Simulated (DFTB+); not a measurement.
# Geometry relaxation of GeHBr3

The run: geometry relaxation of GeHBr3. Method and program: GFN2-xTB, R-SCC, dispersion built in (DFTB+ 25.1).

The geometry comes from this level: GFN2-xTB.

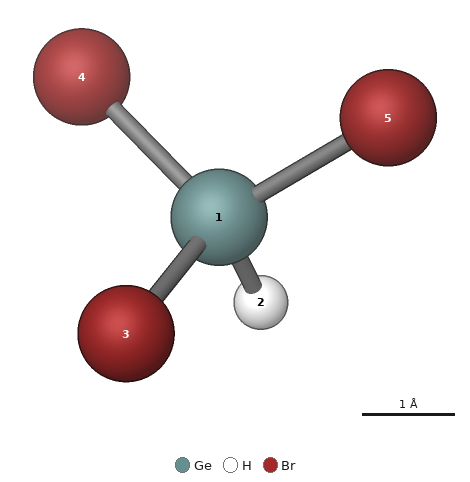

Figure 1. The structure as given in the input (ball-and-stick view, seen at a tilt; atoms are numbered from 1 in the order of the input). Sticks mark near contacts. Bond lengths as drawn: Br–Ge 2.31 Å and Ge–H 1.53 Å.

**Input file (dftb_in.hsd)**
```
Geometry = GenFormat {
  <<< "start.gen"
}
Driver = GeometryOptimisation {
  Optimiser = Rational {}
  MaxSteps = 200
  Convergence {
    GradElem = 0.01
  }
  AppendGeometries = Yes
}
Hamiltonian = xTB {
  Method = "GFN2-xTB"
  SCCTolerance = 1e-08
  Filling = Fermi {
    Temperature [Kelvin] = 300
  }
}
Analysis {
  PrintForces = Yes
}
Options {
  WriteResultsTag = Yes
}
ParserOptions {
  ParserVersion = 14
}
```

**File start.gen**
```
5 C
Ge H Br
   1  1     -0.001010     -0.001910      0.139660
   2  2      0.006900     -0.014260      1.670720
   3  3      2.182210      0.011160     -0.612250
   4  3     -1.097240      1.895780     -0.582690
   5  3     -1.090870     -1.890760     -0.615440
```

Hardware: 1 thread of Intel Xeon @ 2.70GHz, 189 GiB of memory available, shared host.

Command:
```bash
dftb+ > run.log
```

**What the program printed**
```
|  DFTB+ development version (commit: a23bfb2)

Reading input file 'dftb_in.hsd'
Parser version: 14

--------------------------------------------------------------------------------

Processed input in HSD format written to 'dftb_pin.hsd'

Starting initialization...
--------------------------------------------------------------------------------
OpenMP threads:              1
Chosen random seed:          10015285
Current stacksize:           unlimited
Mode:                        Geometry optimisation relaxation
Self consistent charges:     Yes
SCC-tolerance:                 0.100000E-07
Max. scc iterations:                    100
Shell resolved Hubbard:      Yes
Spin polarisation:           No
Nr. of up electrons:            13.000000
Nr. of down electrons:          13.000000
Periodic boundaries:         No
Electronic solver:           Relatively robust
Mixer:                       Broyden mixer
Mixing parameter:                  0.200000
Nr. of chrg. vec. in memory:            100
Max. SCC-cycles:                        100
Max. nr. of geometry steps:             200
tblite library version:      0.3.0
-> parametrization:          GFN2-xTB
-> repulsion:                Yes
-> dispersion:               Yes
-> halogen bonding:          No
-> electrostatics:           Yes
   -> isotropic:             Yes
   -> anisotropic:           Yes
   -> third-order:           Yes
Electronic temperature:              0.950045E-03 H      0.258520E-01 eV
Initial charges:             Set automatically (system chrg:   0.000E+00)
Included shells:            Ge:  s, p, d
                             H:  s
                            Br:  s, p, d
Extra options:
                             Mulliken analysis
                             Force calculation
Force type                   original

--------------------------------------------------------------------------------

***  Geometry step: 0

 iSCC Total electronic   Diff electronic      SCC error
    1   -0.14680850E+02    0.00000000E+00    0.13422765E+01
    2   -0.14818402E+02   -0.14680850E+02    0.69990503E+00
    3   -0.14841771E+02   -0.13755136E+00    0.62097591E+00
    4   -0.14835278E+02   -0.23368876E-01    0.37810130E+00
    5   -0.14837734E+02    0.64931281E-02    0.10348619E+00
    6   -0.14840548E+02   -0.24560356E-02    0.71878680E-01
    7   -0.14842875E+02   -0.28148746E-02    0.27934089E-01
    8   -0.14842831E+02   -0.23261839E-02    0.23767574E-01
    9   -0.14843099E+02    0.43883108E-04    0.39682407E-02
   10   -0.14843106E+02   -0.26833560E-03    0.25865194E-02
   11   -0.14843122E+02   -0.72631699E-05    0.12078607E-02
   12   -0.14843128E+02   -0.15460306E-04    0.42053599E-03
   13   -0.14843123E+02   -0.66706436E-05    0.23252166E-03
   14   -0.14843124E+02    0.50917294E-05    0.14524140E-03
   15   -0.14843123E+02   -0.28695468E-06    0.23120919E-04
   16   -0.14843123E+02    0.33602260E-06    0.99109296E-05
   17   -0.14843123E+02    0.23213504E-07    0.10501320E-04
   18   -0.14843123E+02    0.43041556E-07    0.22245102E-05
   19   -0.14843123E+02   -0.22785748E-07    0.22662635E-06
   20   -0.14843123E+02   -0.45400697E-08    0.18925724E-06
   21   -0.14843123E+02   -0.95256603E-09    0.46457440E-07
   22   -0.14843123E+02   -0.16632828E-08    0.12358310E-07
   23   -0.14843123E+02   -0.16846258E-09    0.10242489E-07
   24   -0.14843123E+02    0.89670493E-11    0.80444612E-09

Total Energy:                      -14.8338922445 H         -403.6507 eV
Extrapolated to 0K:                -14.8338922445 H         -403.6507 eV
Total Mermin free energy:          -14.8338922445 H         -403.6507 eV
Force related energy:              -14.8338922445 H         -403.6507 eV

total energy  -1.4833892E+01 H       energy change -1.4833892E+01 H
gradient norm  4.7685185E-04 H/a0    max. gradient  3.8447476E-04 H/a0
step length    0.0000000E+00 a0      max. step      0.0000000E+00 a0

Geometry converged

--------------------------------------------------------------------------------
--------------------------------------------------------------------------------
SCC                                    +       0.02 ( 79.9%)       0.03 ( 87.1%)
--------------------------------------------------------------------------------
Missing                                +       0.00 ( 20.1%)       0.00 ( 12.9%)
Total                                  =       0.02 (100.0%)       0.03 (100.0%)
--------------------------------------------------------------------------------
```

**File detailed.out**
```
Fermi distribution function

Geometry optimization step: 0

********************************************************************************
 iSCC Total electronic   Diff electronic      SCC error
   24   -0.14843123E+02    0.89670493E-11    0.80444612E-09
********************************************************************************

 Total charge:     0.00000000

 Atomic gross charges (e)
 Atom           Charge
    1       0.32933641
    2       0.01368844
    3      -0.11496560
    4      -0.11408524
    5      -0.11397401

Nr. of electrons (up):     26.00000000
Atom populations (up)
 Atom       Population
    1       3.67066359
    2       0.98631156
    3       7.11496560
    4       7.11408524
    5       7.11397401

l-shell populations (up)
 Atom Sh.   l       Population
    1   1   0       1.57958361
    1   2   1       1.46146908
    1   3   2       0.62961090
    2   1   0       0.98631156
    3   1   0       1.98595331
    3   2   1       5.13277278
    3   3   2      -0.00376048
    4   1   0       1.98590474
    4   2   1       5.13188959
    4   3   2      -0.00370910
    5   1   0       1.98599967
    5   2   1       5.13167721
    5   3   2      -0.00370287

Orbital populations (up)
 Atom Sh.   l   m       Population  Label
    1   1   0   0       1.57958361  s
    1   2   1  -1       0.43041940  p_y
    1   2   1   0       0.60038549  p_z
    1   2   1   1       0.43066419  p_x
    1   3   2  -2       0.15595325  d_xy
    1   3   2  -1       0.10074640  d_yz
    1   3   2   0       0.10170896  d_z2
    1   3   2   1       0.13585070  d_xz
    1   3   2   2       0.13535160  d_x2-y2
    2   1   0   0       0.98631156  s
    3   1   0   0       1.98595331  s
    3   2   1  -1       1.88059355  p_y
    3   2   1   0       1.82049636  p_z
    3   2   1   1       1.43168287  p_x
    3   3   2  -2      -0.00083067  d_xy
    3   3   2  -1       0.00150086  d_yz
    3   3   2   0      -0.00062754  d_z2
    3   3   2   1      -0.00132209  d_xz
    3   3   2   2      -0.00248104  d_x2-y2
    4   1   0   0       1.98590474  s
    4   2   1  -1       1.54063468  p_y
    4   2   1   0       1.82395091  p_z
    4   2   1   1       1.76730399  p_x
    4   3   2  -2      -0.00080465  d_xy
    4   3   2  -1      -0.00008477  d_yz
    4   3   2   0       0.00095146  d_z2
    4   3   2   1      -0.00219863  d_xz
    4   3   2   2      -0.00157250  d_x2-y2
    5   1   0   0       1.98599967  s
    5   2   1  -1       1.54350150  p_y
    5   2   1   0       1.81979313  p_z
    5   2   1   1       1.76838258  p_x
    5   3   2  -2      -0.00082996  d_xy
    5   3   2  -1      -0.00008936  d_yz
    5   3   2   0       0.00098197  d_z2
    5   3   2   1      -0.00218941  d_xz
    5   3   2   2      -0.00157610  d_x2-y2

Fermi level:                        -0.3729345451 H          -10.1481 eV
Band energy:                       -15.1831678767 H         -413.1550 eV
TS:                                  0.0000000000 H            0.0000 eV
Band free energy (E-TS):           -15.1831678767 H         -413.1550 eV
Extrapolated E(0K):                -15.1831678767 H         -413.1550 eV
Input / Output electrons (q):     26.0000000000     26.0000000000

Energy H0:                         -14.8318585859 H         -403.5954 eV
Energy SCC:                         -0.0112647260 H           -0.3065 eV
Total Electronic energy:           -14.8431233119 H         -403.9019 eV
Repulsive energy:                    0.0148672467 H            0.4046 eV
Total energy:                      -14.8338922445 H         -403.6507 eV
Extrapolated to 0:                 -14.8338922445 H         -403.6507 eV
Total Mermin free energy:          -14.8338922445 H         -403.6507 eV
Force related energy:              -14.8338922445 H         -403.6507 eV

Non-constrained calculation

SCC converged

Full geometry written in geo_end.{xyz|gen}

Total Forces
    1      0.000384474758      0.000044323492      0.000111538530
    2     -0.000049958464     -0.000029334990      0.000032468040
    3     -0.000178086797     -0.000045592773      0.000004311623
    4     -0.000112795265      0.000034076912     -0.000082511060
    5     -0.000043634232     -0.000003472641     -0.000065807133

Maximal derivative component:        0.384475E-03 au

Dipole moment:   -0.00237857   -0.01545799    1.29452138 au
Dipole moment:   -0.00604573   -0.03929029    3.29034541 Debye

Geometry converged
```

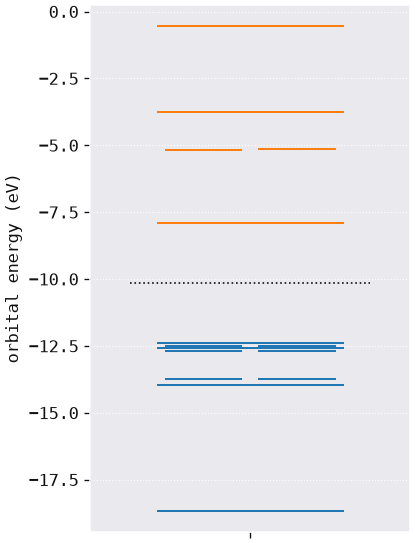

Figure 2. Orbital energies near the frontier; the dotted line parts filled from empty levels, and levels within 0.02 eV of each other stand side by side. Highest filled −12.40 eV, lowest empty −7.89 eV, 4.51 eV apart.

**Summary**

```json
{"quantity": "outcome", "value": "converged"}
{"quantity": "total energy", "value": "−14.833892 hartree"}
{"quantity": "basis functions", "value": "37"}
{"quantity": "largest force", "value": "0.021 eV/Å"}
{"quantity": "HOMO", "value": "−12.40 eV"}
{"quantity": "LUMO", "value": "−7.89 eV"}
{"quantity": "dipole moment", "value": "3.29 D"}
{"quantity": "peak memory", "value": "0.071 GiB"}
```

**Remarks**

Settings chosen away from the usual ones: gtol. These settings are looser than, or depart from, a standard set-up, so the numbers are not reference values for this system.

The DFTB+ run behind this (5 atoms in its input) needed 0.08 s (wall time) on one thread of Intel Xeon at 2.7 GHz. The machine was shared with other jobs.
